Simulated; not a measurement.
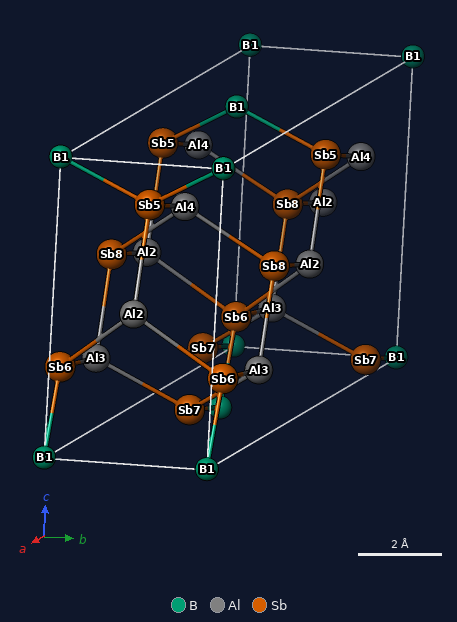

The structure (ball-and-stick view of the cell 2 times as large as that of the calculation, set on its symmetry axes, seen slightly off an axis; atoms are numbered from 1 in the order of the input).

# Al₃Sb₄B: single-point calculation (part 1 of 2)

Al₃Sb₄B (Cm, 8 atoms in the cell), computed with DFT, PBE with spin-orbit coupling, plane waves, PAW.

The structure was built on a prototype by a generator; it need not be a known phase. The geometry comes from this level: r2SCAN. Figures and captions count atoms from 1; the log counts them from 0 in places.

Output:
```
scf.n_extra_bands = 12 over 72 filled bands (N_el = 72.0): the run solves 84 bands
Engine: dft, x86_64-unknown-linux-gnu
Pseudopotentials: kind: paw_fr
Pseudopotential: B, paw_fr, valence charge 3, recommended cutoff 420 eV (normal), B.paw#standard-fr
Pseudopotential: Al, paw_fr, valence charge 3, recommended cutoff 420 eV (normal), Al.paw#standard-fr
Pseudopotential: Sb, paw_fr, valence charge 15, recommended cutoff 420 eV (normal), Sb.paw#standard-fr
Functional definition: PBE
  parameter kappa = 0.804
  parameter beta = 0.06672455060314922
  exchange = pbe_x(kappa = kappa, mu = beta*pi^2/3)
  correlation = pbe_c(beta = beta)
non-collinear run that drives no moment, with spin-orbit: no starting moment large enough to seed its density (crystal.atoms[].spin), no starting occupations that ask for one, no magnetisation constraint and no magnetic field, so the semilocal B_xc is pinned to zero
Crystal: 8 atoms, lattice volume = 211.666 Å³
Basis set: ecut = 420 eV, 4129 PW (Γ), exchange–correlation on 100×100×100 points (8 copies of the dense FFT grid, shifted against one another)
Bands: 84, of which v1, the nominal top of the filled ones, is band 72 counted from 1 (71 counted from 0)
Symmetry: 2 space group operations + 2 with time reversal
Magnetic group: BNS 8.33 (UNI 40), of the structure as read, at distance tolerance 6.0e-5 Å
k-points: 47 of 144 (time reversal used)
Projection manifold: j_resolved (fully-relativistic pseudo-atomic orbitals)
Non-local potential: B, projectors of the file, l = 0: 2, l = 1: 4, l = 2: 2
Non-local potential: Al, projectors of the file, l = 0: 2, l = 1: 4, l = 2: 2
Non-local potential: Sb, projectors of the file, l = 0: 2, l = 1: 4, l = 2: 4, l = 3: 4
PAW form: soft (Blöchl's): semilocal exchange-correlation on the pseudo side does not see the compensation charge
PAW one-centre angular grid: B, 110 points (default); XC on 64 Gauss nodes
PAW one-centre angular grid: Al, 110 points (default); XC on 64 Gauss nodes
PAW one-centre angular grid: Sb, 590 points (default); XC on 96 Gauss nodes
Initial density: superposition of atomic densities (chi_scale 0.1, normalization cell, long waves kept (reshape's long-wave potential 0.04 eV rms))
Initial wavefunctions: pseudopotential atomic-orbital guess
Functional: x = pbe(κ = 0.804, μ = 0.2195149727645171), c = pbe(β = 0.06672455060314922)
SCF iter   1: F=—  HF=-27716.046538 eV  |F-HF|=—  |Δ(HF+E_count)|=         —  Δρ=3.27e-2  dr2=2.92e0  dr2_m=0.00e0 (ungated)  ethr=3.10e-3  |M|=0.00e0 ∫|m|=0.00e0 μB  |m|>n=0.0e0 m-floor=0.0e0 τ_xc=0.0e0  β_m=0.30  ⟨swp⟩=7.2  Hψ=19601  notcnv=0
preconditioner: auto → Resta (q_TF=auto, 2.279 Å⁻¹)  ε∞=5.0  [insulator: Δε(μ)=0.236 eV  Ē_g=7.179 eV  σ=0.020 eV  W_gap=0.99  n_scr=40 (ndim 8)  ℏωp=14.4 eV  f_vac=0.000  D(μ)=0.00/eV (n_scr^D=0)  ε∞_Penn≈5.0]
spin=Noncollinear: Resta preconditioning applied to the charge; magnetization (m_x, m_y, m_z) channels mix plain (no charge-response kernel on spin).
SCF iter   2: F=—  HF=-27715.708705 eV  |F-HF|=—  |Δ(HF+E_count)|=   3.38e-1  Δρ=2.36e-2  dr2=1.41e0  dr2_m=0.00e0 (ungated)  ethr=3.10e-3  |M|=0.00e0 ∫|m|=0.00e0 μB  |m|>n=0.0e0 m-floor=0.0e0 τ_xc=0.0e0  β_m=0.61  ⟨swp⟩=1.9  Hψ=4710  notcnv=0  defer=182
SCF iter   3: F=—  HF=-27715.453529 eV  |F-HF|=—  |Δ(HF+E_count)|=   2.55e-1  Δρ=5.78e-3  dr2=1.05e-1  dr2_m=0.00e0 (ungated)  ethr=1.95e-3  |M|=0.00e0 ∫|m|=0.00e0 μB  |m|>n=0.0e0 m-floor=0.0e0 τ_xc=0.0e0  β_m=0.69  ⟨swp⟩=2.4  Hψ=4778  notcnv=0  defer=255
SCF iter   4: F=—  HF=-27715.449140 eV  |F-HF|=—  |Δ(HF+E_count)|=   4.39e-3  Δρ=1.42e-3  dr2=6.18e-3  dr2_m=0.00e0 (ungated)  ethr=1.46e-4  |M|=0.00e0 ∫|m|=0.00e0 μB  |m|>n=0.0e0 m-floor=0.0e0 τ_xc=0.0e0  β_m=0.84  ⟨swp⟩=3.0  Hψ=5898  notcnv=0  defer=272
SCF iter   5: F=—  HF=-27715.454096 eV  |F-HF|=—  |Δ(HF+E_count)|=   4.96e-3  Δρ=4.81e-4  dr2=8.00e-4  dr2_m=0.00e0 (ungated)  ethr=8.58e-6  |M|=0.00e0 ∫|m|=0.00e0 μB  |m|>n=0.0e0 m-floor=0.0e0 τ_xc=0.0e0  β_m=0.92  ⟨swp⟩=2.0  Hψ=5451  notcnv=0  defer=272
SCF iter   6: F=—  HF=-27715.455160 eV  |F-HF|=—  |Δ(HF+E_count)|=   1.06e-3  Δρ=1.25e-4  dr2=3.66e-5  dr2_m=0.00e0 (ungated)  ethr=1.11e-6  |M|=0.00e0 ∫|m|=0.00e0 μB  |m|>n=0.0e0 m-floor=0.0e0 τ_xc=0.0e0  β_m=0.94  ⟨swp⟩=2.0  Hψ=6019  notcnv=0  defer=272
SCF iter   7: F=—  HF=-27715.455230 eV  |F-HF|=—  |Δ(HF+E_count)|=   7.02e-5  Δρ=2.65e-5  dr2=1.91e-6  dr2_m=0.00e0 (ungated)  ethr=5.08e-8  |M|=0.00e0 ∫|m|=0.00e0 μB  |m|>n=0.0e0 m-floor=0.0e0 τ_xc=0.0e0  β_m=0.97  ⟨swp⟩=2.0  Hψ=6908  notcnv=0  defer=272
SCF iter   8: F=—  HF=-27715.455234 eV  |F-HF|=—  |Δ(HF+E_count)|=   3.77e-6  Δρ=7.43e-6  dr2=2.05e-7  dr2_m=0.00e0 (ungated)  ethr=2.65e-9  |M|=0.00e0 ∫|m|=0.00e0 μB  |m|>n=0.0e0 m-floor=0.0e0 τ_xc=0.0e0  β_m=0.99  ⟨swp⟩=2.0  Hψ=6692  notcnv=0  defer=272
SCF iter   9: F=-27715.455234 eV  HF=-27715.455234 eV  |F-HF|=6.02e-9  |Δ(HF+E_count)|=   2.19e-7  Δρ=3.03e-6  dr2=2.97e-8  dr2_m=0.00e0 (ungated)  ethr=1.39e-10  |M|=0.00e0 ∫|m|=0.00e0 μB  |m|>n=0.0e0 m-floor=0.0e0 τ_xc=0.0e0  ⟨swp⟩=18.6  Hψ=30000  notcnv=0
SCF 1 converged in 9 iterations: F = -27715.455234 eV  dr2 = 2.97e-8
  greatest PAW one-centre occupation: 0.995 electrons in one spin orbital (limit 2), on the Sb atom at site 4 (counted from 0), in its partial waves of l = 2
```

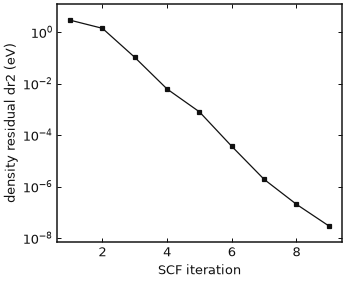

Convergence of the self-consistent field: density residual dr2 against the SCF iteration. The residual falls at every step.

```
NSCF: frozen V_eff on 9 k-points
SCF converged after 9 iterations
Magnetization: |M| = 0.0000 μB,  M = (+0.0000, +0.0000, +0.0000) μB
Absolute magnetization: 0.0000 μB (∫|m|)
  site 0: m = (+0.0000, +0.0000, +0.0000) μB, |m| = 0.0000 μB  (R = 0.95 Å)
  site 1: m = (+0.0000, +0.0000, +0.0000) μB, |m| = 0.0000 μB  (R = 1.10 Å)
  site 2: m = (+0.0000, +0.0000, +0.0000) μB, |m| = 0.0000 μB  (R = 1.08 Å)
  site 3: m = (+0.0000, +0.0000, +0.0000) μB, |m| = 0.0000 μB  (R = 1.08 Å)
  site 4: m = (+0.0000, +0.0000, +0.0000) μB, |m| = 0.0000 μB  (R = 1.01 Å)
  site 5: m = (+0.0000, +0.0000, +0.0000) μB, |m| = 0.0000 μB  (R = 0.96 Å)
  site 6: m = (+0.0000, +0.0000, +0.0000) μB, |m| = 0.0000 μB  (R = 0.95 Å)
  site 7: m = (+0.0000, +0.0000, +0.0000) μB, |m| = 0.0000 μB  (R = 1.08 Å)
Free energy (F): -27715.455234 eV
Harris-Foulkes:  -27715.455234 eV  (|F-HF|=6.02e-9)
Internal energy: -27715.454962 eV  (E = F + TS)
E sigma→0 (E₀):  -27715.455098 eV
Entropy (-TS):   -0.000273 eV (-0.034 meV/atom)
Fermi energy:    7.307866 eV
--- Per-component energies (eV) ---
  E_band       = -788.172764
  E_kinetic    = 940.517368
  E_local      = -7629.829553  (includes V_loc(G=0)·N_el)
  E_nonlocal   = 1500.958743
  E_hartree    = 3456.583796
  E_xc         = -701.613077
  E_vxc        = -505.345315  (∫ρ·V_xc dr)
  E_paw        = -19801.431400  (= ΣΔE_a)
  E_vpaw       = -2007.642017  (= ΣTr[D̂ρ^β])
  E_aug_tail   = -0.000015  (compensation charges beyond the density's cutoff)
  E_ewald      = -5480.640824
  E_smearing   = -0.000273  (= −TS)
  E_closure    = 0.000000  (closes the sum)
  Σ components = -27715.455234   (vs F -27715.455234, Δ=0.00e0)
--- Forces (eV/Å), atoms counted from 1 ---
  atom   1  B      0.03148073     0.00000000     0.03752530
  atom   2  Al     0.03733269     0.00000000    -0.02097253
  atom   3  Al    -0.04068049     0.00000000     0.01226182
  atom   4  Al    -0.02670200    -0.00000000    -0.03011153
  atom   5  Sb    -0.05923426     0.00000000    -0.09518741
  atom   6  Sb    -0.04092764    -0.00000000     0.07592410
  atom   7  Sb     0.09786557    -0.00000000     0.01297590
  atom   8  Sb     0.00088520     0.00000000     0.00759690
  max |Σ_I F_I| component: 1.98e-5 eV/Å
--- Stress (GPa, compression-positive) ---
        1.157967      -0.000000       0.014185
       -0.000000       1.131082       0.000000
        0.014182       0.000000       1.139693
  P = ⅓ Tr σ = 1.1429 GPa (11.429 kbar)
--- Band table (eV; the first three rows and the last of 47) ---
  k-point 0: bands = ["-22.4886", "-22.4886", "-22.4726", "-22.4726", "-22.2686", "-22.2686", "-22.2552", "-22.2552", "-22.1533", "-22.1533", "-22.1379", "-22.1379", "-22.0116", "-22.0116", "-22.0044", "-22.0044", "-21.2524", "-21.2524", "-21.2416", "-21.2416", "-21.2289", "-21.2289", "-21.0363", "-21.0363", "-21.0202", "-21.0202", "-21.0145", "-21.0145", "-20.9225", "-20.9225", "-20.9066", "-20.9066", "-20.8957", "-20.8957", "-20.7812", "-20.7812", "-20.7683", "-20.7683", "-20.7626", "-20.7626", "-4.4457", "-4.4457", "-2.7746", "-2.7746", "-2.4824", "-2.4824", "-2.3258", "-2.3258", "0.6988", "0.6988", "1.2971", "1.2971", "1.7384", "1.7384", "3.7092", "3.7092", "3.9678", "3.9678", "4.4871", "4.4871", "5.3953", "5.3953", "5.7333", "5.7333", "6.2016", "6.2016", "6.5245", "6.5245", "7.0916", "7.0916", "7.2753", "7.2753", "7.3877", "7.3877", "8.7221", "8.7221", "8.8758", "8.8758", "9.0433", "9.0433", "9.6733", "9.6733", "9.7749", "9.7749"]
  k-point 1: bands = ["-22.4886", "-22.4886", "-22.4726", "-22.4726", "-22.2686", "-22.2686", "-22.2552", "-22.2552", "-22.1533", "-22.1533", "-22.1379", "-22.1379", "-22.0116", "-22.0116", "-22.0044", "-22.0044", "-21.2524", "-21.2524", "-21.2416", "-21.2416", "-21.2289", "-21.2289", "-21.0363", "-21.0363", "-21.0202", "-21.0202", "-21.0145", "-21.0145", "-20.9225", "-20.9225", "-20.9066", "-20.9066", "-20.8957", "-20.8957", "-20.7812", "-20.7812", "-20.7683", "-20.7683", "-20.7626", "-20.7626", "-4.3329", "-4.3329", "-3.1058", "-3.1042", "-2.5705", "-2.5700", "-2.1295", "-2.1293", "0.6258", "0.6508", "1.4621", "1.5164", "2.4151", "2.4658", "3.0713", "3.3042", "4.4300", "4.5145", "4.6217", "4.6878", "4.8256", "4.9980", "5.5358", "5.5443", "5.6006", "5.6510", "6.0221", "6.0445", "6.4169", "6.5297", "6.8501", "6.8686", "7.9206", "7.9561", "9.0938", "9.1130", "9.2150", "9.2510", "9.4240", "9.4648", "9.6448", "9.6472", "10.0584", "10.1190"]
  k-point 2: bands = ["-22.4886", "-22.4886", "-22.4726", "-22.4726", "-22.2686", "-22.2686", "-22.2552", "-22.2552", "-22.1533", "-22.1533", "-22.1379", "-22.1379", "-22.0116", "-22.0116", "-22.0044", "-22.0044", "-21.2524", "-21.2524", "-21.2416", "-21.2416", "-21.2289", "-21.2289", "-21.0363", "-21.0363", "-21.0202", "-21.0202", "-21.0145", "-21.0145", "-20.9225", "-20.9225", "-20.9066", "-20.9066", "-20.8956", "-20.8956", "-20.7812", "-20.7812", "-20.7683", "-20.7683", "-20.7627", "-20.7627", "-4.1563", "-4.1563", "-3.4718", "-3.4718", "-2.4152", "-2.4152", "-2.2199", "-2.2199", "0.6613", "0.6613", "1.7926", "1.7926", "3.0678", "3.0678", "3.5886", "3.5886", "3.9013", "3.9013", "4.1162", "4.1162", "4.5800", "4.5800", "5.5598", "5.5598", "5.7294", "5.7294", "5.8619", "5.8619", "6.0738", "6.0738", "6.3411", "6.3411", "8.0891", "8.0891", "9.3298", "9.3298", "9.4018", "9.4018", "9.4387", "9.4387", "9.7734", "9.7734", "10.3840", "10.3840"]
  k-point 46: bands = ["-22.4886", "-22.4886", "-22.4726", "-22.4726", "-22.2686", "-22.2686", "-22.2552", "-22.2552", "-22.1533", "-22.1533", "-22.1379", "-22.1379", "-22.0116", "-22.0116", "-22.0044", "-22.0044", "-21.2524", "-21.2524", "-21.2416", "-21.2416", "-21.2289", "-21.2289", "-21.0363", "-21.0363", "-21.0202", "-21.0202", "-21.0145", "-21.0145", "-20.9225", "-20.9225", "-20.9066", "-20.9066", "-20.8956", "-20.8956", "-20.7812", "-20.7812", "-20.7683", "-20.7683", "-20.7627", "-20.7627", "-3.8941", "-3.8941", "-3.2007", "-3.2007", "-2.9610", "-2.9610", "-2.7341", "-2.7341", "1.7798", "1.7798", "2.5065", "2.5065", "2.5872", "2.5872", "3.0077", "3.0077", "4.1549", "4.1549", "4.4631", "4.4631", "4.8027", "4.8027", "4.9894", "4.9894", "5.2714", "5.2714", "5.5358", "5.5358", "6.3387", "6.3387", "6.6183", "6.6183", "7.8894", "7.8894", "8.8166", "8.8166", "9.2782", "9.2782", "9.5354", "9.5354", "9.7615", "9.7615", "9.9185", "9.9185"]
```

File rho_z.tsv:
```
# z_ang	rho[e/angstrom^3]	m_x[e/angstrom^3]	m_y[e/angstrom^3]	m_z[e/angstrom^3]	m_norm[e/angstrom^3]
# format = dft-planar-average/11
# lattice	6.991627608	-2.094187207	0.021137453
# lattice	6.991627608	2.094187207	0.021137453
# lattice	-1.249472461	0.000000000	7.224365558
# sites	8
# site	5	-0.001298492	0.000000000	-0.020868677
# site	13	6.349953120	0.000000000	3.640760263
# site	13	2.587583447	0.000000000	5.511931820
# site	13	10.148520863	0.000000000	1.736748047
# site	51	7.536237083	0.000000000	1.160815848
# site	51	-0.066373197	0.000000000	5.190643506
# site	51	10.468833728	0.000000000	6.845602063
# site	51	3.736601170	0.000000000	3.163131413
0.000000	3.579711e-1	0.000000e0	0.000000e0	0.000000e0	0.000000e0
0.146632	2.833238e-1	0.000000e0	0.000000e0	0.000000e0	0.000000e0
0.293265	2.503443e-1	0.000000e0	0.000000e0	0.000000e0	0.000000e0
0.439897	2.480433e-1	0.000000e0	0.000000e0	0.000000e0	0.000000e0
0.586530	2.763745e-1	0.000000e0	0.000000e0	0.000000e0	0.000000e0
0.733162	3.457813e-1	0.000000e0	0.000000e0	0.000000e0	0.000000e0
0.879794	4.511558e-1	0.000000e0	0.000000e0	0.000000e0	0.000000e0
1.026427	5.487516e-1	0.000000e0	0.000000e0	0.000000e0	0.000000e0
1.173059	5.764784e-1	0.000000e0	0.000000e0	0.000000e0	0.000000e0
1.319691	5.104104e-1	0.000000e0	0.000000e0	0.000000e0	0.000000e0
1.466324	3.896644e-1	0.000000e0	0.000000e0	0.000000e0	0.000000e0
1.612956	2.762106e-1	0.000000e0	0.000000e0	0.000000e0	0.000000e0
1.759589	2.034220e-1	0.000000e0	0.000000e0	0.000000e0	0.000000e0
1.906221	1.686566e-1	0.000000e0	0.000000e0	0.000000e0	0.000000e0
2.052853	1.568657e-1	0.000000e0	0.000000e0	0.000000e0	0.000000e0
```

The run behind this (8 atoms in its input) took 3.6 min (wall time) on 4 threads of AMD EPYC (Zen 3), with a peak memory of 2.6 GiB. The command was `dft run input.yaml --threads 4 --pin off --max-ram 6451MiB --backend cpu --events-out ev --progress --plain --runs-dir out`. The host was shared, so the time is rough. The program was a development build.
